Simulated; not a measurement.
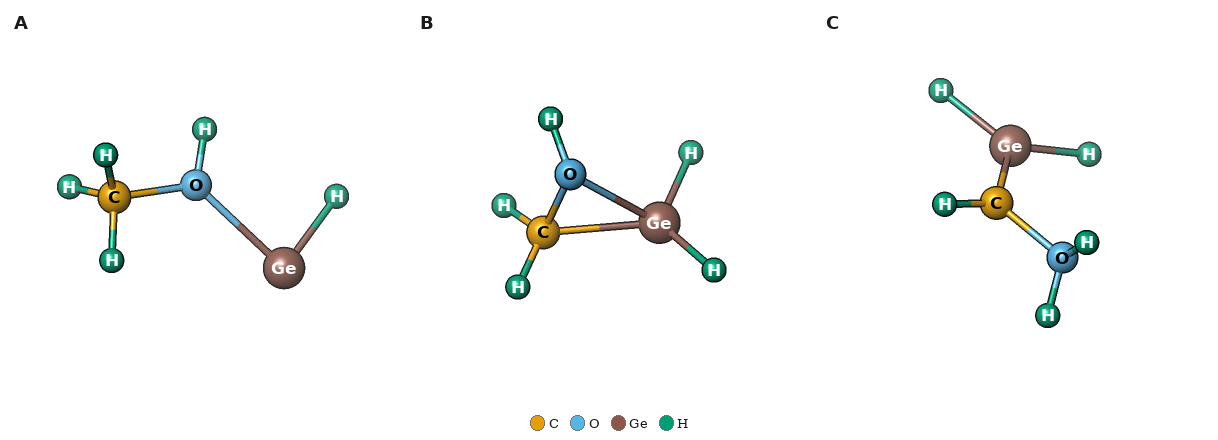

3 stationary structures of one formula. Charge +1, singlet. Geometries: PBE-D4/def2-SVP. Electronic energies: PBE-D4/def2-SVP, without zero-point energy. No frequency run is at hand to confirm each as a minimum. Each is one conformer, not always the lowest.

Question: Rank them by energy, lowest first.

Answer: A is lowest; B lies 0.690 eV above it (C1), C lies 2.190 eV above it (Cs).

Time and hardware: 3 timed runs behind this (inputs of 8 atoms) took 9.5 to 23 s of wall time each, on 2 threads of Arm Neoverse V2. The hosts were shared, so the times are rough. The program was a development build.
